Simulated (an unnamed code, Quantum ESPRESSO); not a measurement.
# The work function of Ni(100), 5 layers, one monolayer of C on top sites, level by level, part 3 of 12

How much energy does it take to lift an electron out of Ni(100), 5 layers, one monolayer of C on top sites, and how far do the settings matter?

Quantum ESPRESSO 7.5; plane-wave DFT, PBE, GBRV ultrasoft pseudopotentials; geometry and cross-check by the unnamed code with PAW datasets.

So far. Step 4 (Electrostatic potential): The vacuum is flat to 0.2 meV/Å, so its level is well defined. Inside the slab the curve depends on the local part of the pseudopotentials; only the vacuum level has a meaning of its own. Step 5 (Macroscopic average): Where the running mean is not flat inside, average.x's window, rounded to the grid, doesn't match the spacings there.

## Step 6: Density by pp.x

plot_num = 0 writes the valence density.

rho.in reads:

```
&inputpp
  prefix = 'scf'
  outdir = './out'
  filplot = 'rho.dat'
  plot_num = 0
/
```

On the command line:

```sh
OMP_NUM_THREADS=1 mpirun -n 4 pp.x -in rho.in > rho.out
```

The program printed:

```text
[banner, memory and clock lines left out]
Program POST-PROC v.7.5 starts

          URL

     ./out/scf.save/

     IMPORTANT: XC functional enforced from input :
     Exchange-correlation= PBE
                           (   1   4   3   4   0   0   0)
     Any further DFT definition will be discarded
     Please, verify this is what you really want

     Check: negative core charge=   -0.000013

     negative rho (up, down):  3.530E-04 4.143E-04

     Adding external electric field

     Computed dipole along edir(3) :
        Dipole               -0.1057 Ry au,         -0.2688 Debye
        Dipole field         -0.0012 Ry au,

        Potential amp.        0.1153 Ry
        Total length         47.2401 bohr

     Adding external electric field

     Computed dipole along edir(3) :
        Dipole               -0.1057 Ry au,         -0.2688 Debye
        Dipole field         -0.0012 Ry au,

        Potential amp.        0.1153 Ry
        Total length         47.2401 bohr

     Calling punch_plot, plot_num =   0
     Writing data to file  rho.dat
     Message from routine chdens:
     namelist plot not found or invalid, exiting
```

This step gave:

| Property | Result |
| --- | --- |
| electrons by integration | 94.00 e |

The valence density, planar mean oscillates, so the rows of the table below give means over windows of 1.74 Å about each position, cut where the curve ends. Its maxima inside the range that stand out by 2 % of the span (Å: e/Å³): 8.3: 3.83, 10.1: 3.87, 11.8: 3.87, 13.5: 3.85, 15.4: 3.87, 16.8: 0.468. Its minima: 9.1: 0.364, 11.0: 0.366, 12.7: 0.374, 14.5: 0.312, 16.3: 0.359.

Mean over planes. Valence density, planar mean against z; means over each step:

```csv
z (Å),"valence density, planar mean (e/Å³)"
4.35,1.2e-4
6.09,0.0105
7.83,1.48
9.57,1.65
11.31,1.65
13.05,1.67
14.79,1.54
16.53,0.609
18.27,0.107
20.01,4.8e-4
21.75,0
```

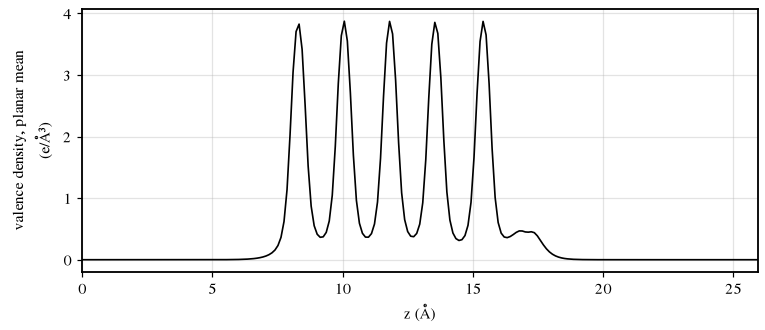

Valence density, planar mean against z.

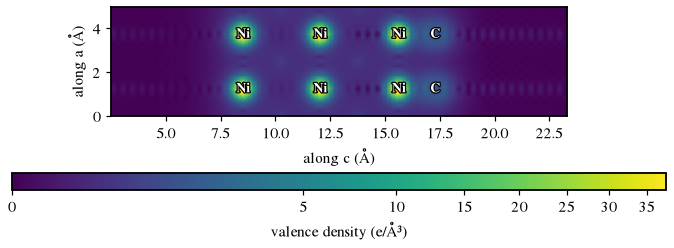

Valence density in the ca plane at fractional y = 0.000, with atoms of Ni and C within 0.2 Å of it. It is the smooth field of the valence electrons, not physical close to the nuclei. The map starts off the cell's origin, so that atoms lie inside it. The colour scale is stretched toward low values. The far vacuum is left out of the map.

The density integrates to 94.000 electrons, as the 94 of the input ask.

## Step 7: Projected density of states

projwfc.x splits the states by atom and orbital; the spilling says how much the atomic basis misses.

pdos.in reads:

```
&projwfc
  prefix = 'scf'
  outdir = './out'
  filpdos = 'pdos'
  Emin = -5.005
  Emax = 6.995
  DeltaE = 0.1
  ngauss = 0
  degauss = 0.01
/
```

On the command line:

```sh
OMP_NUM_THREADS=1 mpirun -n 4 projwfc.x -in pdos.in > pdos.out
```

The program printed:

```text
[banner, memory and clock lines left out]
Program PROJWFC v.7.5 starts

          URL

     ./out/scf.save/

     IMPORTANT: XC functional enforced from input :
     Exchange-correlation= PBE
                           (   1   4   3   4   0   0   0)
     Any further DFT definition will be discarded
     Please, verify this is what you really want

     Check: negative core charge=   -0.000013

     negative rho (up, down):  3.530E-04 4.143E-04

     Adding external electric field

     Computed dipole along edir(3) :
        Dipole               -0.1057 Ry au,         -0.2688 Debye
        Dipole field         -0.0012 Ry au,

        Potential amp.        0.1153 Ry
        Total length         47.2401 bohr

     Adding external electric field

     Computed dipole along edir(3) :
        Dipole               -0.1057 Ry au,         -0.2688 Debye
        Dipole field         -0.0012 Ry au,

        Potential amp.        0.1153 Ry
        Total length         47.2401 bohr

     Gaussian broadening (read from input): ngauss,degauss=   0    0.010000

     Calling projwave ....
     one sub-group per band group will be used

     linear algebra parallelized on   4 procs

  Problem Sizes
  natomwfc =           69
  nx       =           35
  nbnd     =           56
  nkstot   =          148
  npwx     =         1194
  nkb      =           98

     Atomic states used for projection
     (read from pseudopotential files):

     state #   1: atom   1 (Ni ), wfc  1 (l=0 m= 1)
     state #   2: atom   1 (Ni ), wfc  2 (l=1 m= 1)
     state #   3: atom   1 (Ni ), wfc  2 (l=1 m= 2)
     state #   4: atom   1 (Ni ), wfc  2 (l=1 m= 3)
     state #   5: atom   1 (Ni ), wfc  3 (l=2 m= 1)
     state #   6: atom   1 (Ni ), wfc  3 (l=2 m= 2)
     state #   7: atom   1 (Ni ), wfc  3 (l=2 m= 3)
     state #   8: atom   1 (Ni ), wfc  3 (l=2 m= 4)
     state #   9: atom   1 (Ni ), wfc  3 (l=2 m= 5)
     state #  10: atom   1 (Ni ), wfc  4 (l=0 m= 1)
     state #  11: atom   1 (Ni ), wfc  5 (l=1 m= 1)
     state #  12: atom   1 (Ni ), wfc  5 (l=1 m= 2)
     state #  13: atom   1 (Ni ), wfc  5 (l=1 m= 3)
     state #  14: atom   2 (Ni ), wfc  1 (l=0 m= 1)
     state #  15: atom   2 (Ni ), wfc  2 (l=1 m= 1)
     state #  16: atom   2 (Ni ), wfc  2 (l=1 m= 2)
     state #  17: atom   2 (Ni ), wfc  2 (l=1 m= 3)
     state #  18: atom   2 (Ni ), wfc  3 (l=2 m= 1)
     state #  19: atom   2 (Ni ), wfc  3 (l=2 m= 2)
     state #  20: atom   2 (Ni ), wfc  3 (l=2 m= 3)
     state #  21: atom   2 (Ni ), wfc  3 (l=2 m= 4)
     state #  22: atom   2 (Ni ), wfc  3 (l=2 m= 5)
     state #  23: atom   2 (Ni ), wfc  4 (l=0 m= 1)
     state #  24: atom   2 (Ni ), wfc  5 (l=1 m= 1)
     state #  25: atom   2 (Ni ), wfc  5 (l=1 m= 2)
     state #  26: atom   2 (Ni ), wfc  5 (l=1 m= 3)
     state #  27: atom   3 (Ni ), wfc  1 (l=0 m= 1)
     state #  28: atom   3 (Ni ), wfc  2 (l=1 m= 1)
     state #  29: atom   3 (Ni ), wfc  2 (l=1 m= 2)
     state #  30: atom   3 (Ni ), wfc  2 (l=1 m= 3)
     state #  31: atom   3 (Ni ), wfc  3 (l=2 m= 1)
     state #  32: atom   3 (Ni ), wfc  3 (l=2 m= 2)
     state #  33: atom   3 (Ni ), wfc  3 (l=2 m= 3)
     state #  34: atom   3 (Ni ), wfc  3 (l=2 m= 4)
     state #  35: atom   3 (Ni ), wfc  3 (l=2 m= 5)
     state #  36: atom   3 (Ni ), wfc  4 (l=0 m= 1)
     state #  37: atom   3 (Ni ), wfc  5 (l=1 m= 1)
     state #  38: atom   3 (Ni ), wfc  5 (l=1 m= 2)
     state #  39: atom   3 (Ni ), wfc  5 (l=1 m= 3)
     state #  40: atom   4 (Ni ), wfc  1 (l=0 m= 1)
     state #  41: atom   4 (Ni ), wfc  2 (l=1 m= 1)
     state #  42: atom   4 (Ni ), wfc  2 (l=1 m= 2)
     state #  43: atom   4 (Ni ), wfc  2 (l=1 m= 3)
     state #  44: atom   4 (Ni ), wfc  3 (l=2 m= 1)
     state #  45: atom   4 (Ni ), wfc  3 (l=2 m= 2)
     state #  46: atom   4 (Ni ), wfc  3 (l=2 m= 3)
     state #  47: atom   4 (Ni ), wfc  3 (l=2 m= 4)
     state #  48: atom   4 (Ni ), wfc  3 (l=2 m= 5)
     state #  49: atom   4 (Ni ), wfc  4 (l=0 m= 1)
     state #  50: atom   4 (Ni ), wfc  5 (l=1 m= 1)
     state #  51: atom   4 (Ni ), wfc  5 (l=1 m= 2)
     state #  52: atom   4 (Ni ), wfc  5 (l=1 m= 3)
     state #  53: atom   5 (Ni ), wfc  1 (l=0 m= 1)
     state #  54: atom   5 (Ni ), wfc  2 (l=1 m= 1)
     state #  55: atom   5 (Ni ), wfc  2 (l=1 m= 2)
     state #  56: atom   5 (Ni ), wfc  2 (l=1 m= 3)
     state #  57: atom   5 (Ni ), wfc  3 (l=2 m= 1)
     state #  58: atom   5 (Ni ), wfc  3 (l=2 m= 2)
     state #  59: atom   5 (Ni ), wfc  3 (l=2 m= 3)
     state #  60: atom   5 (Ni ), wfc  3 (l=2 m= 4)
     state #  61: atom   5 (Ni ), wfc  3 (l=2 m= 5)
     state #  62: atom   5 (Ni ), wfc  4 (l=0 m= 1)
     state #  63: atom   5 (Ni ), wfc  5 (l=1 m= 1)
     state #  64: atom   5 (Ni ), wfc  5 (l=1 m= 2)
     state #  65: atom   5 (Ni ), wfc  5 (l=1 m= 3)
     state #  66: atom   6 (C  ), wfc  1 (l=0 m= 1)
     state #  67: atom   6 (C  ), wfc  2 (l=1 m= 1)
     state #  68: atom   6 (C  ), wfc  2 (l=1 m= 2)
     state #  69: atom   6 (C  ), wfc  2 (l=1 m= 3)

[... projections of each state ...]
Lowdin Charges:

     Atom #   1: total charge =  17.9148, s =  2.5106, p =  6.8607, d =  8.5436,
                 spin up      =   9.3420, s =  1.2526,
                 spin up      =   9.3420, p =  3.4033, pz=  1.1019, px=  1.1507, py=  1.1507,
                 spin up      =   9.3420, d =  4.6861, dz2=  0.9465, dxz=  0.9402, dyz=  0.9402, dx2-y2=  0.9184, dxy=  0.9408,
                 spin down    =   8.5728, s =  1.2580,
                 spin down    =   8.5728, p =  3.4574, pz=  1.1194, px=  1.1690, py=  1.1690,
                 spin down    =   8.5728, d =  3.8574, dz2=  0.8345, dxz=  0.7608, dyz=  0.7608, dx2-y2=  0.7427, dxy=  0.7586,
                 polarization =   0.7692, s = -0.0054, p = -0.0541, d =  0.8287,
     Atom #   2: total charge =  18.0000, s =  2.4547, p =  7.0803, d =  8.4650,
                 spin up      =   9.3535, s =  1.2221,
                 spin up      =   9.3535, p =  3.5148, pz=  1.1771, px=  1.1688, py=  1.1688,
                 spin up      =   9.3535, d =  4.6166, dz2=  0.9287, dxz=  0.9177, dyz=  0.9177, dx2-y2=  0.9135, dxy=  0.9389,
                 spin down    =   8.6466, s =  1.2326,
                 spin down    =   8.6466, p =  3.5656, pz=  1.1942, px=  1.1857, py=  1.1857,
                 spin down    =   8.6466, d =  3.8484, dz2=  0.8445, dxz=  0.7145, dyz=  0.7145, dx2-y2=  0.7444, dxy=  0.8304,
                 polarization =   0.7069, s = -0.0106, p = -0.0508, d =  0.7683,
     Atom #   3: total charge =  17.9701, s =  2.4487, p =  7.0572, d =  8.4642,
                 spin up      =   9.3241, s =  1.2198,
                 spin up      =   9.3241, p =  3.5039, pz=  1.1679, px=  1.1680, py=  1.1680,
                 spin up      =   9.3241, d =  4.6004, dz2=  0.9334, dxz=  0.9115, dyz=  0.9115, dx2-y2=  0.9114, dxy=  0.9326,
                 spin down    =   8.6460, s =  1.2289,
                 spin down    =   8.6460, p =  3.5533, pz=  1.1851, px=  1.1841, py=  1.1841,
                 spin down    =   8.6460, d =  3.8637, dz2=  0.8440, dxz=  0.7229, dyz=  0.7229, dx2-y2=  0.7434, dxy=  0.8305,
                 polarization =   0.6782, s = -0.0091, p = -0.0494, d =  0.7367,
     Atom #   4: total charge =  17.9915, s =  2.4529, p =  7.0418, d =  8.4968,
                 spin up      =   9.3012, s =  1.2237,
                 spin up      =   9.3012, p =  3.5006, pz=  1.1661, px=  1.1672, py=  1.1672,
                 spin up      =   9.3012, d =  4.5769, dz2=  0.9269, dxz=  0.9048, dyz=  0.9048, dx2-y2=  0.9178, dxy=  0.9227,
                 spin down    =   8.6904, s =  1.2292,
                 spin down    =   8.6904, p =  3.5412, pz=  1.1768, px=  1.1822, py=  1.1822,
                 spin down    =   8.6904, d =  3.9200, dz2=  0.8227, dxz=  0.7688, dyz=  0.7688, dx2-y2=  0.7176, dxy=  0.8422,
                 polarization =   0.6108, s = -0.0055, p = -0.0406, d =  0.6569,
     Atom #   5: total charge =  18.0918, s =  2.4698, p =  7.1349, d =  8.4871,
                 spin up      =   9.0752, s =  1.2333,
                 spin up      =   9.0752, p =  3.5585, pz=  1.2234, px=  1.1675, py=  1.1675,
                 spin up      =   9.0752, d =  4.2834, dz2=  0.7502, dxz=  0.8569, dyz=  0.8569, dx2-y2=  0.8607, dxy=  0.9587,
                 spin down    =   9.0165, s =  1.2365,
                 spin down    =   9.0165, p =  3.5764, pz=  1.2321, px=  1.1721, py=  1.1721,
                 spin down    =   9.0165, d =  4.2037, dz2=  0.7400, dxz=  0.8256, dyz=  0.8256, dx2-y2=  0.8656, dxy=  0.9469,
                 polarization =   0.0587, s = -0.0031, p = -0.0179, d =  0.0797,
     Atom #   6: total charge =   3.8274, s =  1.5564, p =  2.2710, d =  0.0000,
                 spin up      =   1.9279, s =  0.7788,
                 spin up      =   1.9279, p =  1.1491, pz=  0.4707, px=  0.3392, py=  0.3392,
                 spin up      =   1.9279, d =  0.0000, dz2=  0.0000, dxz=  0.0000, dyz=  0.0000, dx2-y2=  0.0000, dxy=  0.0000,
                 spin down    =   1.8995, s =  0.7775,
                 spin down    =   1.8995, p =  1.1219, pz=  0.4800, px=  0.3210, py=  0.3210,
                 spin down    =   1.8995, d =  0.0000, dz2=  0.0000, dxz=  0.0000, dyz=  0.0000, dx2-y2=  0.0000, dxy=  0.0000,
                 polarization =   0.0284, s =  0.0013, p =  0.0271, d =  0.0000,
     Spilling Parameter:   0.0022
```

Read from the output:

| Property | Result |
| --- | --- |
| spilling of the projection | 0.0022 |

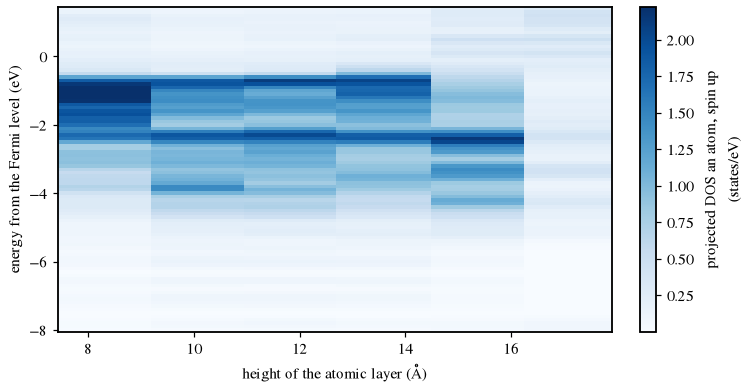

Projected DOS an atom, spin up over height of the atomic layer and energy from the Fermi level. Columns are the atomic layers from the bottom up.

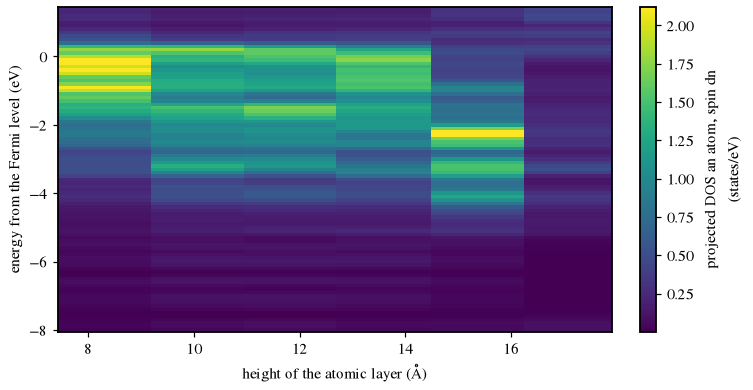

Projected DOS an atom, spin dn over height of the atomic layer and energy from the Fermi level. Columns are the atomic layers from the bottom up.

The atomic orbitals miss 0.2 % of the occupied states; for empty states the projections can miss much more.

## Step 8: Ground state, with startingpot = atomic

A first try, with the settings that serve most slabs.

esm.try.in reads:

```
&control
  prefix = 'esm'
  outdir = './out'
  pseudo_dir = './pseudo'
  calculation = 'scf'
  tprnfor = .true.
/
&system
  ibrav = 0
  nat = 6
  ntyp = 2
  ecutwfc = 40
  ecutrho = 200
  occupations = 'smearing'
  smearing = 'mv'
  degauss = 0.02
  assume_isolated = 'esm'
  esm_bc = 'bc1'
  nspin = 2
  starting_magnetization(1) = 0.12
/
&electrons
  conv_thr = 1e-07
  mixing_beta = 0.4
  electron_maxstep = 120
  mixing_mode = 'local-TF'
/
ATOMIC_SPECIES
  Ni  58.6934  ni_pbe_v1.4.uspp.F.UPF
  C   12.0110  c_pbe_v1.2.uspp.F.UPF
CELL_PARAMETERS angstrom
  2.48901586980000 0.00000000000000 0.00000000000000
  0.00000000000000 2.48901586980000 0.00000000000000
  0.00000000000000 0.00000000000000 26.04000000000000
ATOMIC_POSITIONS crystal
  Ni  0.000000000000 0.000000000000 -0.168558319898
  Ni  0.500000000000 0.500000000000 -0.100969994298
  Ni  0.000000000000 0.000000000000 -0.033381668598
  Ni  0.500000000000 0.500000000000 0.033440695370
  Ni  -0.000000000000 0.000000000000 0.104249706540
  C   0.000000000000 0.000000000000 0.168558319898
K_POINTS automatic
  12 12 1 0 0 0
```

On the command line:

```sh
OMP_NUM_THREADS=1 mpirun -n 4 pw.x -nk 4 -in esm.try.in > esm.try.out
```

The program printed:

```text
[banner, memory and clock lines left out]
Program PWSCF v.7.5 starts

          URL

     Message from routine setup:
     using ibrav=0 with symmetry is DISCOURAGED, use correct ibrav instead

     G-vector sticks info

     bravais-lattice index     =            0
     lattice parameter (alat)  =       4.7036  a.u.
     unit-cell volume          =    1088.6616 (a.u.)^3
     number of atoms/cell      =            6
     number of atomic types    =            2
     number of electrons       =        94.00
     number of Kohn-Sham states=           56
     kinetic-energy cutoff     =      40.0000  Ry
     charge density cutoff     =     200.0000  Ry
     scf convergence threshold =      1.0E-07
     mixing beta               =       0.4000
     number of iterations used =            8  local-TF  mixing
     Exchange-correlation= SLA  PW   PBE  PBE
                           (   1   4   3   4   0   0   0)

     Effective Screening Medium Method
     Boundary Conditions: Vacuum-Slab-Vacuum
     total charge in unit cell        =   0.0000
     grid points for fit at edges     =        4

     celldm(1)=   4.703558  celldm(2)=   0.000000  celldm(3)=   0.000000
     celldm(4)=   0.000000  celldm(5)=   0.000000  celldm(6)=   0.000000

     crystal axes: (cart. coord. in units of alat)
               a(1) = (   1.000000   0.000000   0.000000 )
               a(2) = (   0.000000   1.000000   0.000000 )
               a(3) = (   0.000000   0.000000  10.461966 )

     reciprocal axes: (cart. coord. in units 2 pi/alat)
               b(1) = (  1.000000  0.000000  0.000000 )
               b(2) = (  0.000000  1.000000  0.000000 )
               b(3) = (  0.000000  0.000000  0.095584 )

     PseudoPot. # 1 for Ni read from file:
     ./pseudo/ni_pbe_v1.4.uspp.F.UPF
     Pseudo is Ultrasoft + core correction, Zval = 18.0
     Generated by new atomic code, or converted to UPF format
     Using radial grid of  865 points,  6 beta functions with:
                l(1) =   0
                l(2) =   0
                l(3) =   1
                l(4) =   1
                l(5) =   2
                l(6) =   2
     Q(r) pseudized with 10 coefficients,  rinner =    0.980   0.980   0.980
                                                       0.980   0.980

     PseudoPot. # 2 for C  read from file:
     ./pseudo/c_pbe_v1.2.uspp.F.UPF
     Pseudo is Ultrasoft + core correction, Zval =  4.0
     Generated by new atomic code, or converted to UPF format
     Using radial grid of  721 points,  4 beta functions with:
                l(1) =   0
                l(2) =   0
                l(3) =   1
                l(4) =   1
     Q(r) pseudized with  8 coefficients,  rinner =    1.100   1.100   1.100

     atomic species   valence    mass     pseudopotential
     Ni               18.00    58.69340     Ni( 1.00)
[...]
negative rho (up, down):  1.939E-02 1.949E-02

     total energy              =   -1727.65328347 Ry
     estimated scf accuracy    <       1.57411049 Ry

     total magnetization       =    -2.90 Bohr mag/cell
     absolute magnetization    =     3.26 Bohr mag/cell

     iteration #115     ecut=    40.00 Ry     beta= 0.40
     Davidson diagonalization with overlap
     ethr =  8.45E-04,  avg # of iterations =  1.0

     negative rho (up, down):  1.488E-02 1.492E-02

     total energy              =   -1727.63954588 Ry
     estimated scf accuracy    <       3.66125704 Ry

     total magnetization       =    -1.01 Bohr mag/cell
     absolute magnetization    =     1.83 Bohr mag/cell

     iteration #116     ecut=    40.00 Ry     beta= 0.40
     Davidson diagonalization with overlap
     ethr =  8.45E-04,  avg # of iterations =  1.0

     negative rho (up, down):  2.950E-02 2.932E-02

     total energy              =   -1727.47033440 Ry
     estimated scf accuracy    <      12.19527773 Ry

     total magnetization       =     2.27 Bohr mag/cell
     absolute magnetization    =     3.79 Bohr mag/cell

     iteration #117     ecut=    40.00 Ry     beta= 0.40
     Davidson diagonalization with overlap
     c_bands:  1 eigenvalues not converged
     ethr =  8.45E-04,  avg # of iterations =  1.4

     negative rho (up, down):  2.231E-02 2.220E-02

     total energy              =   -1727.63217075 Ry
     estimated scf accuracy    <       5.68619378 Ry

     total magnetization       =    -3.26 Bohr mag/cell
     absolute magnetization    =     3.73 Bohr mag/cell

     iteration #118     ecut=    40.00 Ry     beta= 0.40
     Davidson diagonalization with overlap
     ethr =  8.45E-04,  avg # of iterations =  1.0

     negative rho (up, down):  2.673E-02 2.607E-02

     total energy              =   -1727.67530473 Ry
     estimated scf accuracy    <       7.53305026 Ry

     total magnetization       =    -0.56 Bohr mag/cell
     absolute magnetization    =     2.08 Bohr mag/cell

     iteration #119     ecut=    40.00 Ry     beta= 0.40
     Davidson diagonalization with overlap
     ethr =  8.45E-04,  avg # of iterations =  1.0

     negative rho (up, down):  3.292E-02 3.149E-02

     total energy              =   -1727.70047237 Ry
     estimated scf accuracy    <       3.91856797 Ry

     total magnetization       =    -1.87 Bohr mag/cell
     absolute magnetization    =     2.29 Bohr mag/cell

     iteration #120     ecut=    40.00 Ry     beta= 0.40
     Davidson diagonalization with overlap
     ethr =  8.45E-04,  avg # of iterations =  1.0

     negative rho (up, down):  2.672E-02 2.611E-02

     total energy              =   -1727.71762278 Ry
     estimated scf accuracy    <       9.02987186 Ry

     total magnetization       =    -0.05 Bohr mag/cell
     absolute magnetization    =     2.89 Bohr mag/cell

     End of self-consistent calculation

     convergence NOT achieved after 120 iterations: stopping

     XML data file, charge density

Note: The following floating-point exceptions are signalling: IEEE_DIVIDE_BY_ZERO IEEE_UNDERFLOW_FLAG
Note: The following floating-point exceptions are signalling: IEEE_DIVIDE_BY_ZERO IEEE_UNDERFLOW_FLAG
Note: The following floating-point exceptions are signalling: IEEE_DIVIDE_BY_ZERO IEEE_UNDERFLOW_FLAG
Note: The following floating-point exceptions are signalling: IEEE_DIVIDE_BY_ZERO IEEE_UNDERFLOW_FLAG
```

The run ended without convergence. The estimated SCF accuracy went from 3.88e+03 Ry in the first cycle kept to 0.794 Ry at best and 9.03 Ry in the last.

From atomic densities this run did not converge under open boundaries; a start from the density of a periodic run is one way round.

(Continued in part 4 of 12.)

[Logs are printed without paths, hosts, clocks, repeated set-up lines and the standing remarks that a program may print on its own settings, such as how far it seeks lower states.]

[Hosts, paths, dates, database ids (printed as entryN), source tags and the programs' standing remarks are cut or masked in the printed files.]

[Maps of the electrostatic potential energy from the unnamed code leave out the sawtooth potential of an applied field or a dipole correction, so their vacuum need not be flat; planar profiles and work functions include it.]
